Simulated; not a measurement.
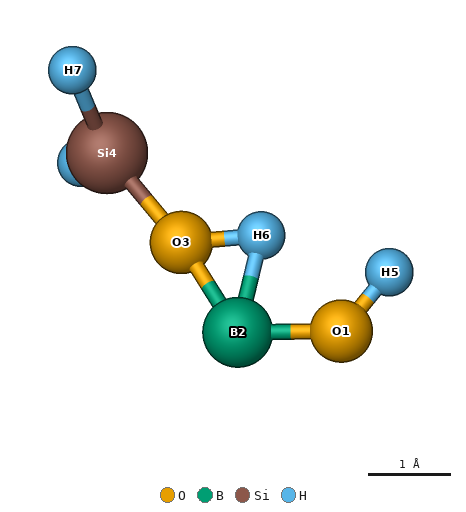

BSiH4O2 (charge +1), before the relaxation. A ball-and-stick model, seen from a free direction.

The run was meant to prepare an end point of a later path (hydrogen shift) calculation, from a guessed geometry; whether the relaxed structure still is that end point isn't judged here.

Level of theory: RKS BLYP/def2-SVP.

Input
```yaml
crystal:
  periodic: [false, false, false]
  atoms:
    - { symbol: O, position_ang: [1.11983, 1.59547, -0.90629] }
    - { symbol: B, position_ang: [0.83307, 0.93601, 0.16471] }
    - { symbol: O, position_ang: [-0.08338, -0.15173, 0.15862] }
    - { symbol: Si, position_ang: [-1.05097, -1.3466, 0.34163] }
    - { symbol: H, position_ang: [0.76282, 1.43198, -1.7822] }
    - { symbol: H, position_ang: [0.10362, 0.27153, -0.71658] }
    - { symbol: H, position_ang: [-2.44904, -1.00196, 0.51496] }
    - { symbol: H, position_ang: [-0.44227, -2.66251, 0.31366] }
total_charge: 1
basis:
  gaussian: { orbitals: def2-SVP }
hamiltonian:
  xc: blyp
relax:
  f_tol: 0.02
  max_steps: 50
```

Command:
```bash
dft run input.yaml --threads 1 --pin off --max-ram 2048MiB --backend cpu --events-out ev --progress --plain --runs-dir out
```

Question: Predict the outcome.

Answer: The atom that moves furthest after the best rigid fit is H6 (2.71 Å). By element the largest moves are H 2.71 Å, O 0.65 Å, B 0.61 Å, Si 0.27 Å. Near-neighbour distances that change, for instance: B2–H6 1.323 → 3.678 Å, O3–H6 0.990 → 2.573 Å, Si4–H6 2.252 → 1.485 Å, O3–Si4 1.548 → 1.806 Å. New bonds form, among them: Si4–H6 (2.25 → 1.48 Å). Bonds break, among them: B2–H6 (1.32 → 3.68 Å), O3–H6 (0.99 → 2.57 Å). Among the angles between lasting bonds that change: O1–B2–O3 122.0° → 174.7°, H7–Si4–H8 128.5° → 115.5°, O3–Si4–H7 115.7° → 102.8°. After 20 accepted moves (21 points after the start) the energy has fallen by 7.799 eV. Largest force component: 5.6 eV/Å at the start, 0.007 eV/Å at the end. The line search rejected the trial step at point 20 of the run, counted from 0. The forces were under the threshold at step 19 (counted from 0), but the run went on from there.

Final geometry:

```xyz
8

O     1.4780    1.9884   -0.5246
B     0.6923    0.9839   -0.4271
O    -0.0534    0.0023   -0.2190
Si   -1.1264   -1.4161    0.0964
H     1.7624    2.5284   -1.2900
H    -1.5613   -1.7982   -1.2710
H    -2.1866   -0.8397    0.9612
H    -0.2114   -2.3769    0.7625
```

After the run, drawn alike:

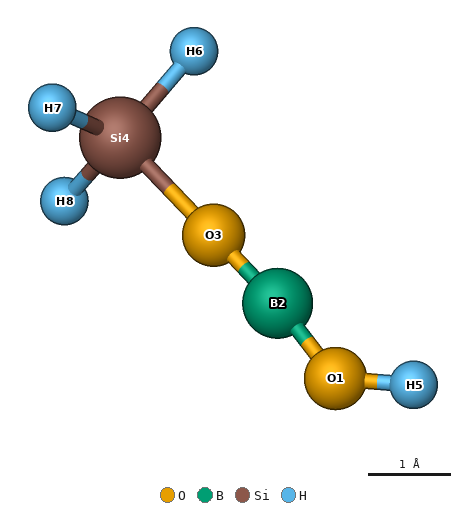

The BLYP/def2-SVP relaxation behind this (8 atoms in its input) took 1.9 min (wall time) on one thread of Intel Xeon at 2.5 GHz (Skylake/Cascade Lake), with a peak memory of 0.15 GiB. The host was shared, so the time is rough. The program was a development build.
